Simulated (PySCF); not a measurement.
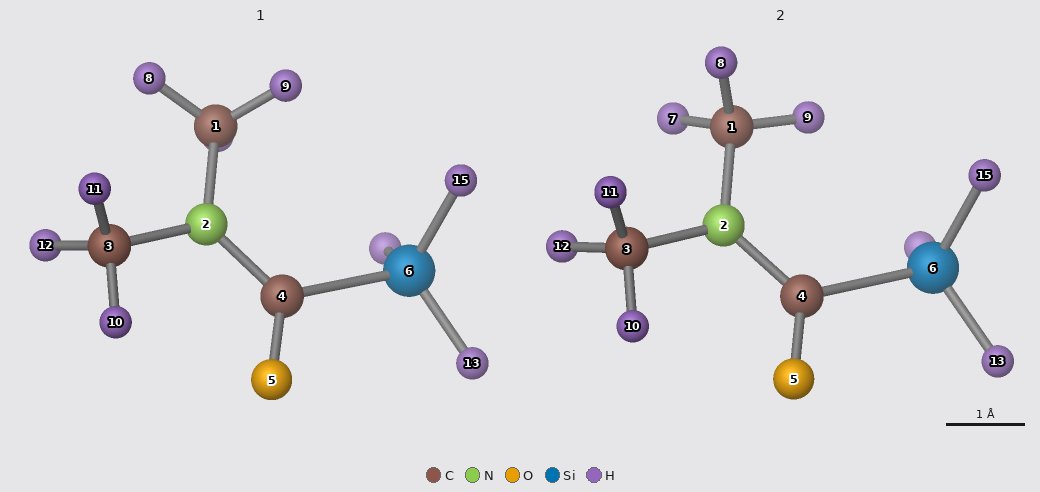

Two geometries of C$_{3}$H$_{9}$NOSi, drawn at one scale. One is the start of a relaxation, the other its converged end. A ball-and-stick model, seen at a tilt.

Computed with PySCF 2.14.0, density-fitted response routines, PBE0-D3(BJ)/def2-SVP geometry optimisation, gas phase. 

### Which geometry has the lower energy?

Structure 2 is the relaxed one. The start comes from GFN2-xTB. The energy falls by 12.2 kJ/mol in 19 geometry steps. The largest moves after the best rigid fit, 0.90 Å, are those of H atoms. By element the largest moves are H 0.90 Å, Si 0.11 Å, C 0.08 Å, N 0.06 Å, O 0.04 Å. Some distances before and after: H–Si 1.455 → 1.487 Å, H–Si 1.467 → 1.497 Å, C–Si 1.919 → 1.937 Å, C–N 1.351 → 1.367 Å. Bond angles that change, for instance: C–Si–H 108.7° → 112.0°, N–C–H 108.8° → 111.3°. Among other motions, groups turn about C–N by about 55°.

Time and hardware: the PBE0-D3(BJ)/def2-SVP geometry optimisation behind this (15 atoms in its input) took 2 min of wall time on one thread of Arm Neoverse V2, with a peak memory of 0.55 GiB. The host was shared, so the time is rough.
